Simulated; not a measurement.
# KLi (Lithium Potassium): wB97X/def2-TZVP

Aim: the electronic atomisation energy of KLi (Lithium Potassium) at wB97X/def2-TZVP, from 3 runs. 

Program for the calculation: unnamed code.

### 1 Starting point

KLi: 2 atoms, total charge 0, spin state singlet. As SMILES, `[Li][K]`. The bond length is the measured one.

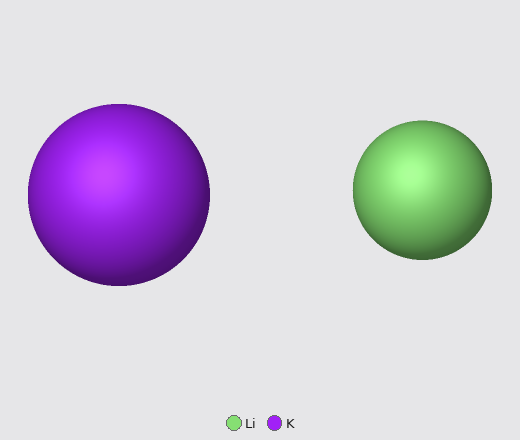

The structure, seen from a chosen angle (lithium green, potassium purple).

### 2 A single-point energy at wB97X/def2-TZVP

Contents of input.yaml:

```yaml
crystal:
  periodic: [false, false, false]
  atoms:
    - {symbol: Li, position_ang: [0.000000, 0.000000, 0.000000]}
    - {symbol: K, position_ang: [0.000000, 0.000000, 3.270000]}
basis:
  gaussian:
    orbitals: def2-TZVP
hamiltonian:
  xc: {name: wB97X}
accuracy: high
output:
  orbitals: {seedname: orbitals}
```

Launch:

```bash
$ dft run input.yaml --threads 1 --pin off --max-ram 3480MiB --events-out events.jsonl --progress --plain --runs-dir runs
```

Standard output:

```text
Warning: RAYON_NUM_THREADS=1 ignored (pool sized by the plan → 1); use --threads N
Functional definition: wB97X
  name "wB97X"
  parameter omega = 0.3/bohr
  parameter cx = 0.157706
  parameter cx1 = 0.726479
  parameter cx2 = 1.04760
  parameter cx3 = -5.70635
  parameter cx4 = 13.2794
  parameter css1 = -4.33879
  parameter css2 = 18.2308
  parameter css3 = -31.7430
  parameter css4 = 17.2901
  parameter cos1 = 2.37031
  parameter cos2 = -11.3995
  parameter cos3 = 6.58405
  parameter cos4 = -3.78132
  exchange = spin_sum(e_x_unif_sr(omega)*poly(b97_u_x, 1 - cx, cx1, cx2, cx3, cx4)) + cx*exact_x_sr(omega)
      + exact_x_lr(omega)
  correlation = spin_sum(e_c_pw_same_spin*poly(b97_u_same, 1, css1, css2, css3, css4))
      + integral(e_c_pw_opposite_spin*poly(b97_u_opposite, 1, cos1, cos2, cos3, cos4))
820 factors; integrals over basis functions are off by at most 4.0e-9 eV
305 factors; integrals over basis functions are off by at most 2.4e-9 eV
mean field evaluation 1: about -16528.4859 eV, gradient 3.5e0 eV
mean field evaluation 2: about -16528.5479 eV, gradient 1.4e0 eV
mean field evaluation 4: about -16528.5577 eV, gradient 5.2e-1 eV
mean field evaluation 8: about -16528.5615 eV, gradient 1.0e-2 eV
mean field evaluation 16: about -16528.5615 eV, gradient 2.7e-5 eV
mean field -16528.56152263 eV, -607.4134324954 hartree, gradient 5.6e-8 eV, S^2 0.000000; 0 other end points of the search recorded, 0 dependent functions left out
reference -16528.56152000 eV, -607.4134323986 hartree; 11, 11 occupied and 36, 36 virtual orbitals, 820 factors
Total energy: -16528.56152000 eV, -607.4134323986 hartree
```

Wall time 20 s (1 thread of Intel Xeon Platinum 8488C (Sapphire Rapids), shared host); peak memory 0.46 GiB.

### 3 The K atom

Contents of in.yaml:

```yaml
crystal:
  periodic: [false, false, false]
  atoms:
    - {symbol: K, position_ang: [0.000000, 0.000000, 0.000000]}
basis:
  gaussian: {orbitals: def2-TZVP}
magnetization: {spin_polarized: true, initial_magnetization: 1}
hamiltonian: {xc: {name: wB97X}}
accuracy: high
```

Run the same way, it converges to -599.90232 Eh (log not shown).

### 4 The Li atom

Contents of job.yaml:

```yaml
basis:
  gaussian:
    orbitals: def2-TZVP
crystal:
  periodic: [false, false, false]
  atoms:
    - symbol: Li
      position_ang: [0.000000, 0.000000, 0.000000]
magnetization:
  spin_polarized: true
  initial_magnetization: 1
hamiltonian:
  xc: {name: wB97X}
accuracy: high
```

Run the same way, it converges to -7.48184 Eh (log not shown).

### 5 Results

At wB97X/def2-TZVP:

| quantity | value |
| --- | --- |
| molecule: total energy | -607.41343 Eh |
| molecule: HOMO energy | -4.64 eV |
| molecule: LUMO energy | -0.05 eV |
| molecule: HOMO–LUMO gap | 4.59 eV |
| K atom: total energy | -599.90232 Eh |
| K atom: ⟨S²⟩ | 0.750 |
| Li atom: total energy | -7.48184 Eh |
| Li atom: ⟨S²⟩ | 0.750 |
| electronic atomisation energy | 0.797 eV |

Taking the molecule apart into free atoms costs 0.80 eV (76.9 kJ/mol), before zero-point energy and without spin-orbit coupling.
